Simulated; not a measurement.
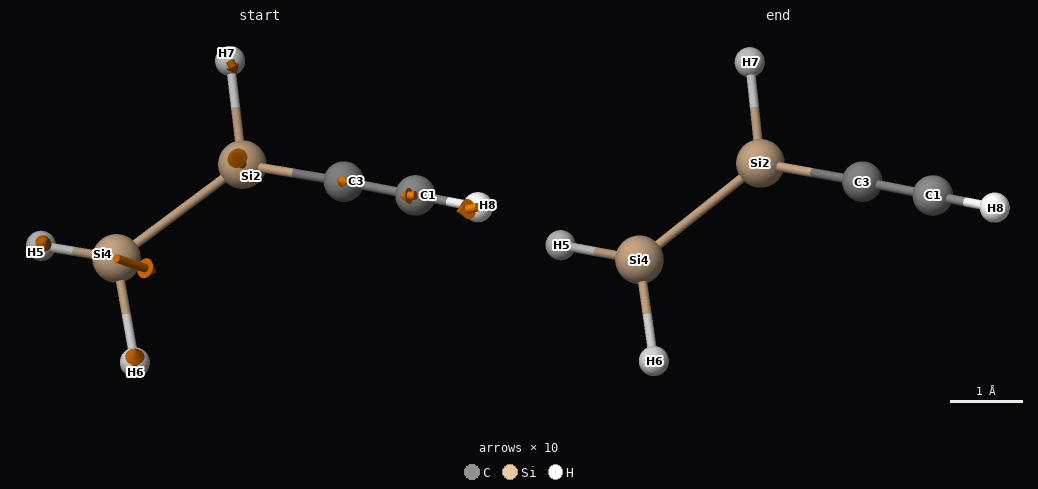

The structure of C2H4Si2 before (left) and after (right) a relaxation, at one scale. The orange arrows give the displacements, magnified 10 times.

The picture is a ball-and-stick view, seen at a tilt.



Computed with RKS PBE0-D4/def2-TZVP. Set-up: force threshold 0.005 eV/Å; at most 200 steps.

Describe what moved and what it gained.

The energy falls by 0.057 eV in 6 accepted moves (7 points after the start). The largest force component goes from 1.7 to 0.0023 eV/Å. The line search rejected the trial step at point 6 of the run, counted from 0. The largest move after the best rigid fit is that of Si4, 0.087 Å. Largest moves by element: Si 0.087 Å, H 0.044 Å, C 0.025 Å. Among the contacts that change: Si2–Si4 2.188 → 2.150 Å, C1–C3 1.232 → 1.208 Å, Si2–H7 1.501 → 1.479 Å, C1–H8 1.083 → 1.066 Å. Among the angles between lasting bonds that change: Si2–Si4–H5 115.6° → 118.3°, Si2–Si4–H6 117.0° → 119.7°, H5–Si4–H6 112.3° → 114.4°.

Run time: the PBE0-D4/def2-TZVP run behind this (8 atoms in its input) took 74 s on 2 threads of AMD EPYC 7571. Command: `dft run in.yaml --threads 2 --pin off --events-out ev --progress --plain --max-ram 4352MiB`. The host was shared with other jobs. The program was a development build.
